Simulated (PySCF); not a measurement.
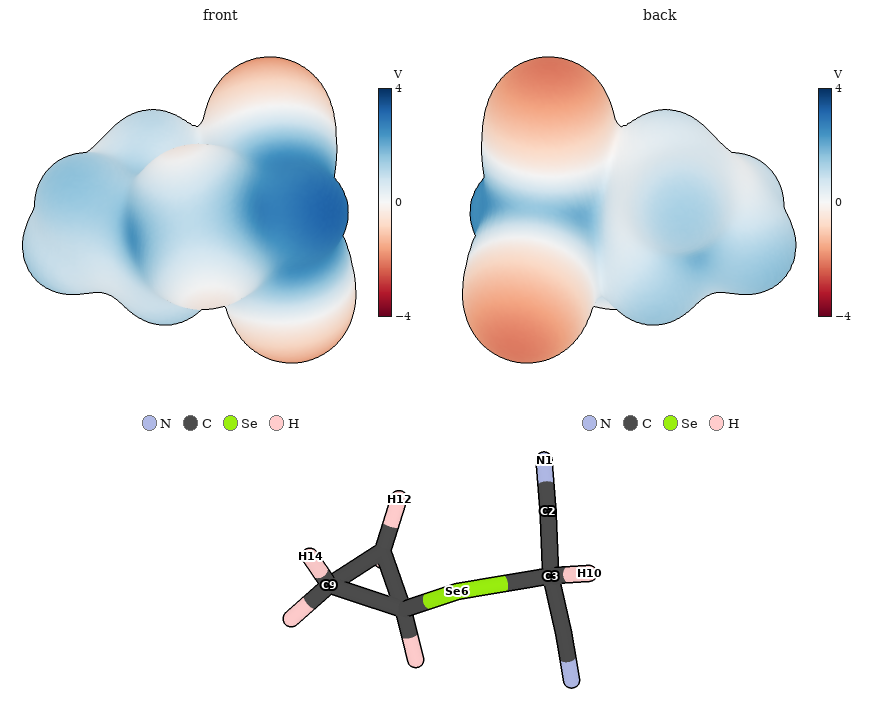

The picture shows: C$_{6}$H$_{6}$N$_{2}$Se (SMILES N#CC(C#N)[Se]C1CC1). The molecular electrostatic potential painted on the density surface at 0.004 e/bohr³, seen from the front and from behind; the colour scale runs from red (negative) to blue (positive). The bare structure is drawn below in the same view.

Geometry: GFN2-xTB.

Level of theory: B3LYP/pcSseg-1, SCF density, in a acetonitrile solvent model, non-relativistic in PySCF 2.14.0.

Input file:

```
{"job": {"xc": "B3LYP", "basis": "pcSseg-1", "solvent": "acetonitrile", "kind": "nmr", "pop": true}, "charge": 0, "multiplicity": 1}
N      1.456451     2.198811     1.322427
C      1.728159     1.142146     0.982004
C      2.023256    -0.197559     0.558307
C      2.288845    -0.264233    -0.850468
N      2.452002    -0.327905    -1.979800
Se     0.410258    -1.379542     0.954067
C     -0.781835    -0.643562    -0.381603
C     -1.426867     0.689386    -0.153950
C     -2.242958    -0.556787    -0.057029
H      2.845778    -0.625359     1.142088
H     -0.489058    -0.923251    -1.387086
H     -1.204210     1.223540     0.757986
H     -1.551097     1.332343    -1.012213
H     -2.566846    -0.870476     0.925575
H     -2.946292    -0.789564    -0.842218
```

Command:

```sh
OMP_NUM_THREADS=1 python ens_run.py task.json out
```

Describe the electrostatic potential map.

Answer. The most negative region (about −2.0 V, or −46 kcal/mol for a unit charge) lies over N1 and N5, the most positive (about +3.1 V, or +71 kcal/mol for a unit charge) over H10.

The B3LYP/pcSseg-1 NMR shielding run behind this (15 atoms in its input) took 45 s of wall time on one thread of AMD EPYC 7B13, with a peak memory of 1.1 GiB. The host was shared, so the time is rough.
